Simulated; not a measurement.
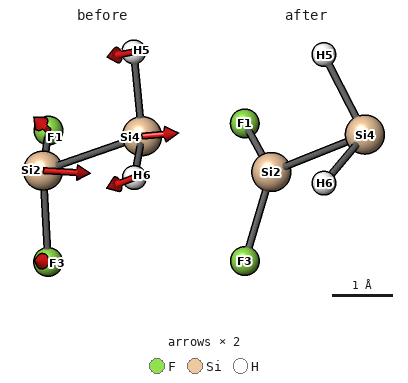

The structure of Si₂H₂F₂ before (left) and after (right) a relaxation, at one scale. The red arrows give the displacements, 2 times their true length.

Style: ball-and-stick. Shown from a free direction.

Computed with RKS PBE0-D4/def2-TZVP. (force threshold 0.005 eV/Å; at most 200 steps)

Q: Describe what moved and what it gained.

A: The atom that moves furthest after the best rigid fit is Si2 (0.41 Å). By element the largest moves are Si 0.41 Å, H 0.30 Å, F 0.23 Å. Near-neighbour distances that change, for instance: Si4–H5 1.477 → 1.510 Å, F1–Si2 1.615 → 1.582 Å, Si2–Si4 2.219 → 2.240 Å. Among the angles between lasting bonds that change: Si2–Si4–H5 110.7° → 90.3°, F1–Si2–Si4 114.3° → 126.0°, F1–Si2–F3 95.4° → 104.0°. After 11 accepted moves (12 points after the start) the energy has fallen by 9.11 kcal/mol. The largest force component goes from 2 to 0.0023 eV/Å. The line search rejected the trial step at point 10 of the run, counted from 0. Cost: 45 s on 2 threads of Intel Xeon Platinum 8259CL @ 2.50GHz, with other jobs on the host.
